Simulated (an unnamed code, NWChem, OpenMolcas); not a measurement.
**Computed against measured: atomisation enthalpy at 298 K**

7 molecules of light elements (H to F); the atomisation enthalpy at 298 K in kJ/mol, computed less measured. Shapes, held fixed at every level: PBE0-D4/def2-TZVP. Flexible molecules stand in one conformer, not always the lowest. Thermal terms are harmonic and unscaled (PBE0-D4/def2-TZVP); the spin-orbit lowering of the free atoms is taken from their spectra. Programs: unnamed code, NWChem 7.3.0, OpenMolcas 26.06. A level may come from different programs for different species; with the same settings they agree closely. Measured values: Active Thermochemical Tables, CRC Handbook of Chemistry and Physics.

Levels: A = HF/STO-3G; B = HF/6-31G* (spherical functions); C = wB97M-V/def2-TZVPP; D = B2PLYP/6-31G* (spherical functions); E = CCSD(T)/def2-SVP.

| molecule | from tabulated heats | A | B | C | D | E |
| --- | --- | --- | --- | --- | --- | --- |
| H2O (water) | 927 | -382 | -373 | -9 | -94 | -86 |
| C3H6O2 (methyl acetate) | 4370 | -927 | -1310 | +6 | -123 | -207 |
| C3H7N (cyclopropylamine) | 4072 | -611 | -1215 | +19 | -143 | -201 |
| C3H8O (methoxyethane) | 4360 | -434 | -1195 | +7 | -127 | -193 |
| C4H8 (cyclobutane) | 4584 | -232 | -1170 | +10 | -121 | -174 |
| C4H8 (1-butene) | 4612 | -343 | -1172 | +3 | -129 | -180 |
| C4H11N (tert-butylamine) | 5859 | -575 | -1623 | +12 | -198 | -265 |

Question: Sum up the errors.

Answer: 
```json
{"level": "HF/STO-3G", "kind": "Hartree–Fock", "mean error": "-500.6", "mean absolute error": "500.6", "worst case": "C3H6O2"}
{"level": "HF/6-31G* (spherical functions)", "kind": "Hartree–Fock", "mean error": "-1151.1", "mean absolute error": "1151.1", "worst case": "C4H11N"}
{"level": "wB97M-V/def2-TZVPP", "kind": "range-separated hybrid", "mean error": "+6.9", "mean absolute error": "9.4", "worst case": "C3H7N"}
{"level": "B2PLYP/6-31G* (spherical functions)", "kind": "double hybrid", "mean error": "-133.6", "mean absolute error": "133.6", "worst case": "C4H11N"}
{"level": "CCSD(T)/def2-SVP", "kind": "coupled cluster or CI", "mean error": "-186.6", "mean absolute error": "186.6", "worst case": "C4H11N"}
```

On this set wB97M-V/def2-TZVPP has the smallest mean absolute error and HF/6-31G* (spherical functions) the largest. HF/STO-3G is too low in 7 of 7; HF/6-31G* (spherical functions) is too low in 7 of 7; wB97M-V/def2-TZVPP is too high in 6 of 7; B2PLYP/6-31G* (spherical functions) is too low in 7 of 7; CCSD(T)/def2-SVP is too low in 7 of 7. Heats of the atoms come from ATcT where it has them. The levels differ in basis as well as in method. Hartree–Fock lacks correlation and underbinds. Correlated wave functions converge slowly with the basis. The set is small.

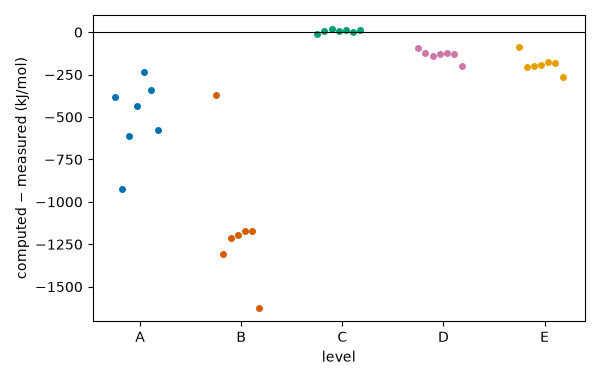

Errors of each level, one point a molecule.

Cost: CCSD(T)/def2-SVP single point in the unnamed code (7 runs, 3 to 16 atoms), 0.15 to 10 s each on 2 to 4 threads; wB97M-V/def2-TZVPP single point in the unnamed code (7 runs, 3 to 16 atoms), 0.55 to 19 s each on 2 to 4 threads; PBE0-D4/def2-TZVP vibrational analysis in the unnamed code (7 runs, 3 to 16 atoms), 0.8 s to 5.2 min each on 2 to 4 threads. Some hosts were shared, and the unnamed code was a development build.
